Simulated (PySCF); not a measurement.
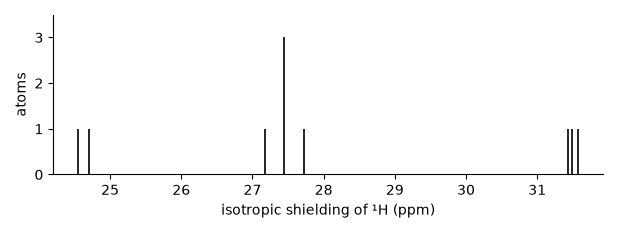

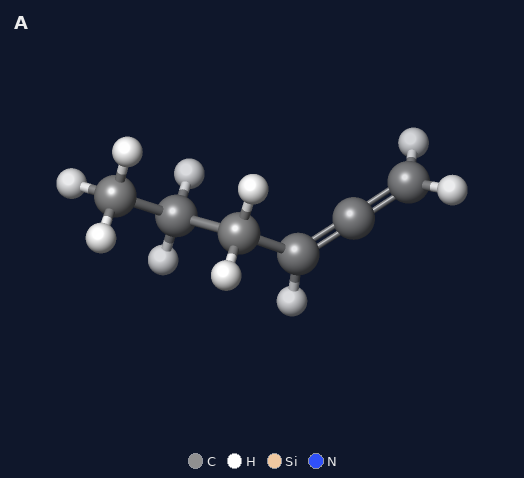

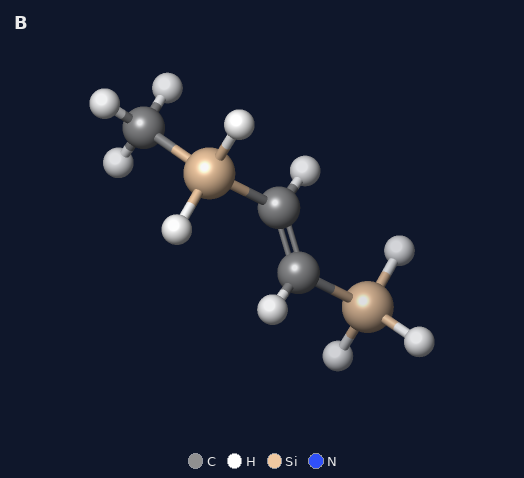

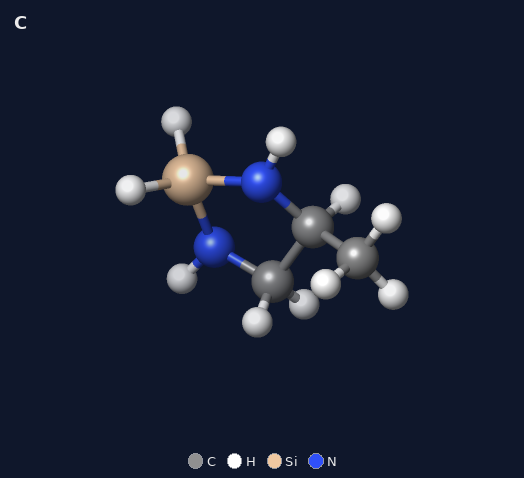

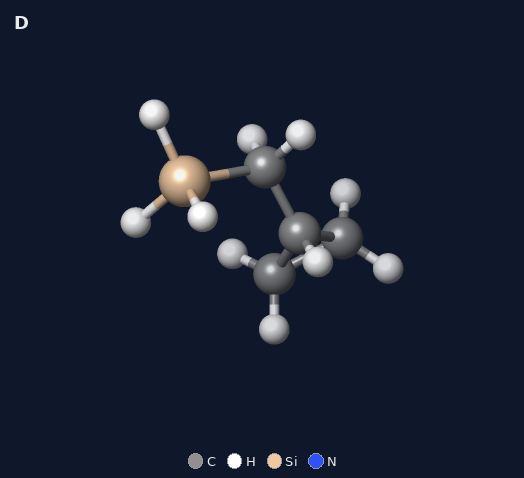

The sticks are computed shieldings of one of the molecules, for one fixed geometry (GFN2-xTB) with near-equal lines merged to their mean. Low shielding means a high chemical shift. Method: GIAO PBE0/pcSseg-1 NMR shielding, non-relativistic, gas phase (PySCF 2.14.0).

### Which molecule gives this pattern?

B, `C[SiH2]/C=C/[SiH3]`. Its 10 H atoms give lines at 24.55, 24.70, 27.18, 27.44 (3 atoms), 27.72, 31.43, 31.49, 31.57 ppm.

The geometry is semi-empirical. Around Si such bond lengths and angles can be off by a tenth of an ångström or more and by several degrees, and values that hang on the shape move with them.

Timing: 4 timed runs behind this (PBE0/pcSseg-1 NMR shielding; inputs of 15 to 16 atoms) needed 14 to 18 s of wall time each, on one thread of Arm Neoverse V1 or Arm Neoverse V2. The hosts were shared with other jobs.
